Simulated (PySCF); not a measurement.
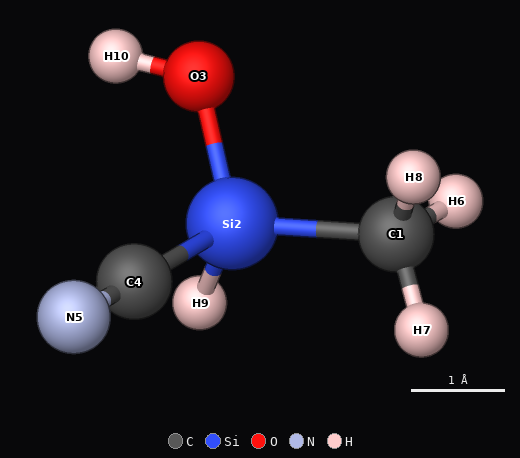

**Figure 1.** The structure (ball-and-stick view, seen at a tilt; atoms are numbered from 1 in the order of the input).

## C2H5NOSi: one change and its effect

System: C2H5NOSi.
Method of run 1: TDDFT PBE0/6-31G*, vertical, gas phase, core orbitals frozen in the response (PySCF 2.14.0).

The geometry comes from this level: PBE0-D3(BJ)/def2-SVP. Text and figures count atoms from 1; the logs count them from 0 in places.

### Input file, run 1
```
{"job": {"kind": "uv", "xc": "PBE0", "basis": "6-31G*"}, "charge": 0, "multiplicity": 1}
C     -1.431089    -0.142707     0.055144
Si     0.365168     0.206561     0.329642
O      0.747892     1.616492    -0.452951
C      1.370318    -1.186376    -0.416168
N      1.990822    -2.046708    -0.885347
H     -2.044106     0.659910     0.492625
H     -1.719567    -1.097316     0.519917
H     -1.646790    -0.197768    -1.022255
H      0.758016     0.238249     1.766652
H      1.658276     1.923824    -0.409428
```

The first line tells a small driver script what to run in PySCF; the rest is the geometry in Å.

Launched with:
```bash
OMP_NUM_THREADS=1 python <driver script> task.json out
```

Hardware: 1 CPU thread, shared host.

### Output (run 1)
```
coarse grid: 9048 points
cycle   1  E = -498.2728271823  dE =  4.083e-01  |g| = 7.623e-01  |ddm| = 2.980e+00
cycle   2  E = -498.0454952495  dE =  2.273e-01  |g| = 1.293e+00  |ddm| = 1.539e+00
cycle   3  E = -498.3830403367  dE = -3.375e-01  |g| = 2.221e-01  |ddm| = 1.061e+00
cycle   4  E = -498.3926691403  dE = -9.629e-03  |g| = 8.899e-02  |ddm| = 1.866e-01
cycle   5  E = -498.3943101825  dE = -1.641e-03  |g| = 2.244e-02  |ddm| = 7.265e-02
cycle   6  E = -498.3944287375  dE = -1.186e-04  |g| = 3.687e-03  |ddm| = 1.959e-02
cycle   7  E = -498.3944322936  dE = -3.556e-06  |g| = 7.959e-04  |ddm| = 3.922e-03
final grid: 83408 points
cycle   8  E = -498.3436070557  dE = -1.180e-05  |g| = 6.623e-03  |ddm| = 1.334e-02
cycle   9  E = -498.3435996571  dE =  7.399e-06  |g| = 8.959e-03  |ddm| = 1.231e-02
cycle  10  E = -498.3436172621  dE = -1.761e-05  |g| = 1.534e-03  |ddm| = 7.118e-03
cycle  11  E = -498.3436177572  dE = -4.951e-07  |g| = 3.985e-04  |ddm| = 1.127e-03
cycle  12  E = -498.3436177894  dE = -3.224e-08  |g| = 1.111e-04  |ddm| = 3.240e-04
cycle  13  E = -498.3436177919  dE = -2.499e-09  |g| = 3.009e-05  |ddm| = 1.008e-04
cycle  14  E = -498.3436177922  dE = -2.312e-10  |g| = 3.991e-06  |ddm| = 2.930e-05
converged SCF energy = -498.3436177922

Static polarisability (au): isotropic 45.452, principal 37.546 42.203 56.607

Singlet excitations
state   eV       nm        f      main configurations
  1   6.8799    180.2   0.00323   H->L 0.60, H-1->L 0.17, H-3->L 0.11
  2   7.2371    171.3   0.00694   H-1->L 0.58, H->L 0.27
  3   7.4162    167.2   0.00608   H-2->L 0.58, H->L+1 0.20
  4   7.4955    165.4   0.00201   H-2->L+1 0.55, H-1->L+1 0.19, H-1->L 0.11
  5   7.8557    157.8   0.00229   H-3->L 0.80
  6   7.9846    155.3   0.00224   H-1->L+1 0.35, H-2->L+1 0.30, H->L+1 0.23
  7   8.4426    146.9   0.04768   H-4->L 0.75, H->L+1 0.09
  8   8.5069    145.7   0.05899   H-3->L+1 0.46, H->L+1 0.25, H-4->L 0.16
  9   9.1075    136.1   0.18772   H-5->L 0.31, H-4->L+1 0.24, H-1->L+1 0.12
 10   9.1862    135.0   0.02062   H-4->L+1 0.53, H-5->L 0.36

Triplet excitations (Tamm-Dancoff, eV): 5.7153 6.2214 6.2829 6.5771
```

Run 2 used a changed input.

### The two runs side by side

| quantity | run 1 | run 2 |
| --- | --- | --- |
| outcome | converged | converged |
| total energy (hartree) | −498.343618 | −498.121223 |
| HOMO (eV) | −9.09 | −9.17 |
| LUMO (eV) | −0.42 | −0.48 |
| dipole moment (D) | 3.15 | 3.14 |
| lowest excitation (eV) | 6.88 | 6.92 |
| SCF iterations | 14 | 14 |
| strongest computed line (eV) | 9.11 | 9.03 |
| basis functions | 84 | 99 |
| wall time (shared host) | 11 s | 12 s |

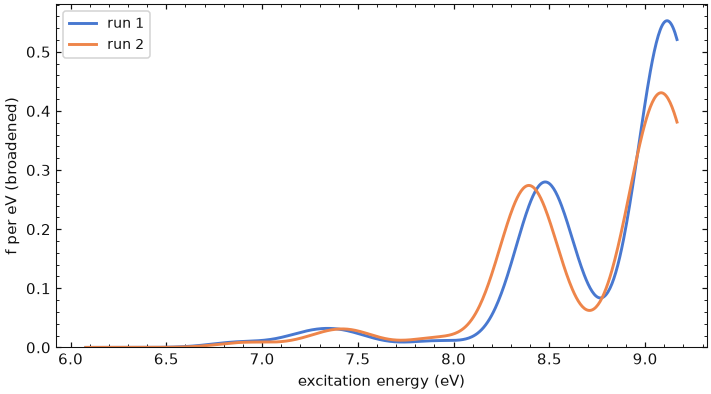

**Figure 2.** Absorption of the two runs from their computed states, each broadened by a Gaussian of 0.35 eV full width; the range ends where the shorter list of states ends.

What was changed in the input?

The change (lines with − go, lines with + come):
```diff
-"basis": "6-31G*"
+"basis": "def2-SVP"
```

The total energy of run 2 is 139.6 kcal/mol higher, which measures the change of settings and not a stability. The HOMO goes from −9.09 to −9.17 eV. The LUMO goes from −0.42 to −0.48 eV. The lowest excitation goes from 6.88 to 6.92 eV. The strongest computed line goes from 9.11 to 9.03 eV (the strongest in each run, whichever transition that is). The number of SCF iterations is the same. The basis functions go from 84 to 99.

### Output (run 2)
```
coarse grid: 9048 points
cycle   1  E = -497.9337955355  dE =  3.711e-01  |g| = 7.592e-01  |ddm| = 3.248e+00
cycle   2  E = -497.6954619499  dE =  2.383e-01  |g| = 1.310e+00  |ddm| = 1.747e+00
cycle   3  E = -498.0423846032  dE = -3.469e-01  |g| = 2.186e-01  |ddm| = 1.223e+00
cycle   4  E = -498.0515612707  dE = -9.177e-03  |g| = 9.014e-02  |ddm| = 1.907e-01
cycle   5  E = -498.0532539805  dE = -1.693e-03  |g| = 2.221e-02  |ddm| = 7.546e-02
cycle   6  E = -498.0533702295  dE = -1.162e-04  |g| = 3.747e-03  |ddm| = 2.112e-02
cycle   7  E = -498.0533738869  dE = -3.657e-06  |g| = 8.600e-04  |ddm| = 4.266e-03
final grid: 83408 points
cycle   8  E = -498.1212109219  dE = -1.017e-05  |g| = 7.117e-03  |ddm| = 1.563e-02
cycle   9  E = -498.1212001390  dE =  1.078e-05  |g| = 1.017e-02  |ddm| = 1.433e-02
cycle  10  E = -498.1212219834  dE = -2.184e-05  |g| = 1.518e-03  |ddm| = 8.612e-03
cycle  11  E = -498.1212224800  dE = -4.966e-07  |g| = 3.839e-04  |ddm| = 1.154e-03
cycle  12  E = -498.1212225099  dE = -2.996e-08  |g| = 9.906e-05  |ddm| = 3.197e-04
cycle  13  E = -498.1212225120  dE = -2.078e-09  |g| = 2.191e-05  |ddm| = 9.052e-05
cycle  14  E = -498.1212225122  dE = -1.352e-10  |g| = 3.132e-06  |ddm| = 2.527e-05
converged SCF energy = -498.1212225122

Static polarisability (au): isotropic 46.880, principal 39.317 44.276 57.048

Singlet excitations
state   eV       nm        f      main configurations
  1   6.9184    179.2   0.00310   H->L 0.62, H-1->L 0.13, H-3->L 0.13
  2   7.2818    170.3   0.00323   H-1->L 0.54, H->L 0.25
  3   7.4376    166.7   0.00819   H-2->L 0.44, H->L+1 0.26, H-2->L+1 0.12
  4   7.5059    165.2   0.00164   H-2->L+1 0.43, H-1->L+1 0.21, H-1->L 0.17
  5   7.8673    157.6   0.00143   H-3->L 0.59, H-1->L+1 0.14, H->L+1 0.09
  6   7.9282    156.4   0.00451   H-2->L+1 0.26, H-1->L+1 0.25, H-3->L 0.21
  7   8.3774    148.0   0.08468   H-3->L+1 0.44, H->L+1 0.31, H-1->L+1 0.08
  8   8.4665    146.4   0.02013   H-4->L 0.82
  9   9.0281    137.3   0.10309   H-4->L+1 0.73, H-1->L+1 0.13
 10   9.1663    135.3   0.07510   H-5->L 0.62

Triplet excitations (Tamm-Dancoff, eV): 5.7427 6.2506 6.2979 6.5719
```

Hardware for the timed runs behind this: one thread of Arm Neoverse N1. The machines were shared with other jobs.
